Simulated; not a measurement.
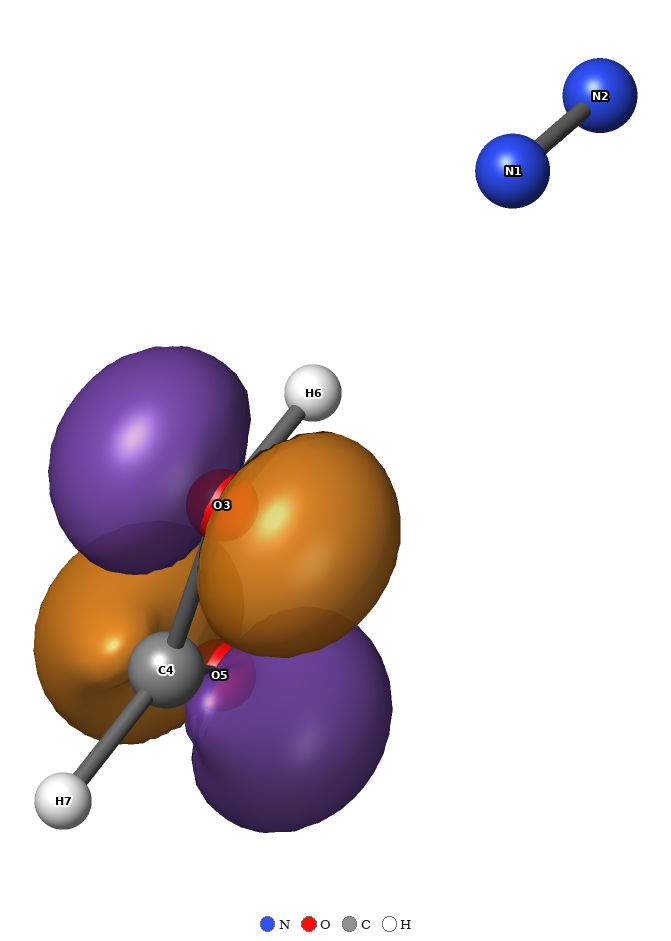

Figure 1: N$_{2}$···CH$_{2}$O$_{2}$ (SMILES N#N.OC=O). The HOMO−1 at ±0.2 Å⁻³ᐟ² (orange and purple are the two phases), seen at an oblique angle.

Geometry: PBE0-D4/def2-TZVP.

These are results of RKS PBE0-D4/def2-TZVPPD, not measurements.

```xyz
7

N     0.1180   -0.1118   -2.2538
N     0.5839   -0.6431   -3.0819
O    -0.7132    0.8219    0.6656
C    -0.0042   -0.0115    1.4257
O     0.7307   -0.8623    1.0186
H    -0.5216    0.6088   -0.2624
H    -0.1937    0.1978    2.4883
```

**What is the character of this orbital?**

By Hirshfeld shares it lies mainly on O5 (about 45 %), O3 (about 40 %) and C4 (about 10 %); it changes sign across the molecular plane (π type). Its energy is −9.63 eV.

Run time: the PBE0-D4/def2-TZVPPD run behind this (7 atoms in its input) needed 1.4 s of wall time on 4 threads of Intel Xeon 6975P-C. The host was shared, and the program was a development build.
